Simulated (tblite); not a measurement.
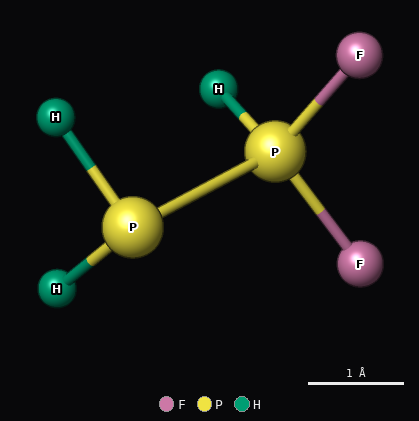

This is the input geometry for a relaxation of P2H3F2 (charge +1). Style: ball-and-stick. Shown from a free direction.

Theory: tblite 0.8.0, GFN2-xTB geometry optimisation, gas phase.

```xyz
7

F    -1.3644    1.4430   -0.5270
P    -0.7947    0.0755   -0.0277
F    -1.5890   -1.0982   -0.7051
P     1.2790   -0.0627   -0.6165
H    -0.9402   -0.0181    1.3896
H     1.6112   -1.2099    0.1557
H     1.8014    0.8753    0.3039
```

Where does the relaxation end?

After 24 geometry steps the energy has fallen by 14.0 kcal/mol. H5 moves most after the best rigid fit: 0.50 Å. By element the largest moves are H 0.50 Å, P 0.23 Å, F 0.14 Å. Among the contacts that change: P2–P4 2.160 → 2.201 Å, P2–H5 1.428 → 1.404 Å, P4–H6 1.422 → 1.408 Å, P4–H7 1.414 → 1.407 Å. Bond angles that change, for instance: P4–P2–H5 111.4° → 146.2°, F1–P2–H5 109.7° → 97.8°, F3–P2–H5 109.1° → 97.7°. Cost: 0.09 s on 1 thread of Arm Neoverse V1 (shared host).

The structure at the end:

```xyz
7

F    -1.2905    1.3460   -0.4606
P    -0.6764    0.0480    0.1692
F    -1.4987   -1.0225   -0.6288
P     1.3388   -0.0662   -0.7096
H    -1.4378    0.0309    1.3485
H     1.6932   -1.1949    0.0532
H     1.8747    0.8636    0.2010
```

After the run, drawn alike:

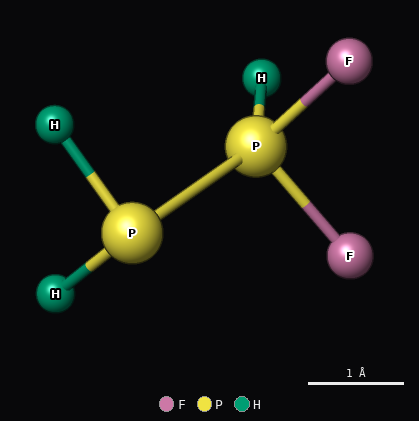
